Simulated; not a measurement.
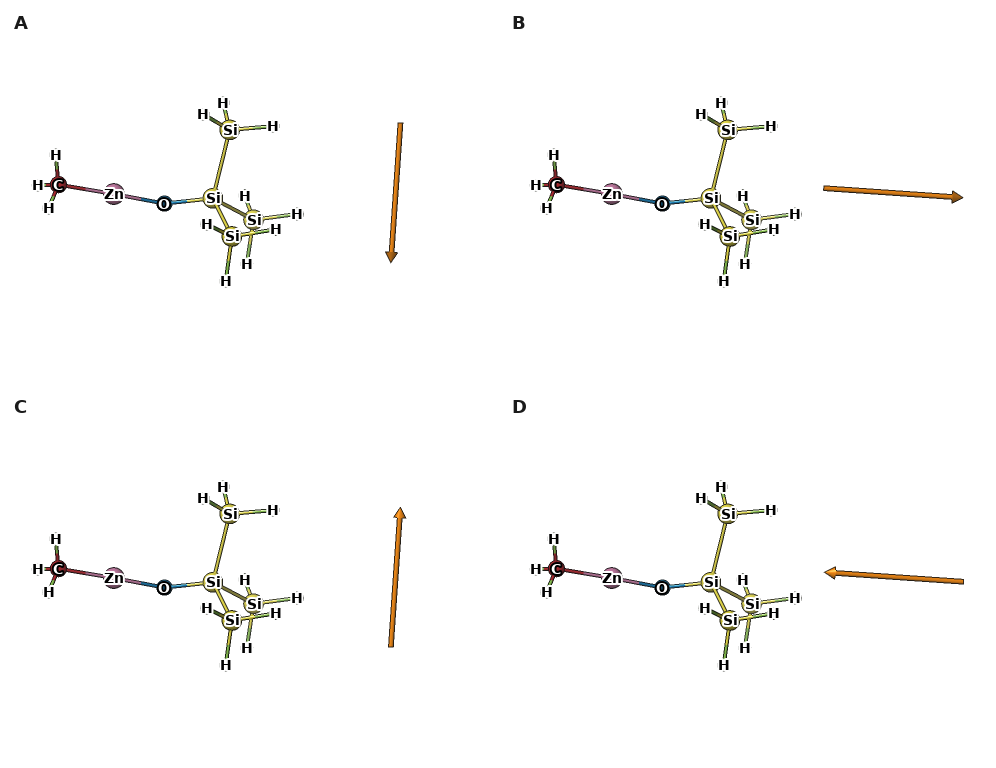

The same molecule four times, each with an arrow. Computed geometry: PBE0-D4/def2-TZVP optimisation. Method: RKS PBE0-D4/def2-TZVP.

Which arrow points along the dipole moment, from the negative to the positive end?

Answer. D. The dipole moment is 2.87 D.

The PBE0-D4/def2-TZVP relaxation behind this (19 atoms in its input) took 83 s on one NVIDIA H100 GPU, with 4 threads of AMD EPYC 7R13. The host and GPU were shared, so the time is rough. The program was a development build.
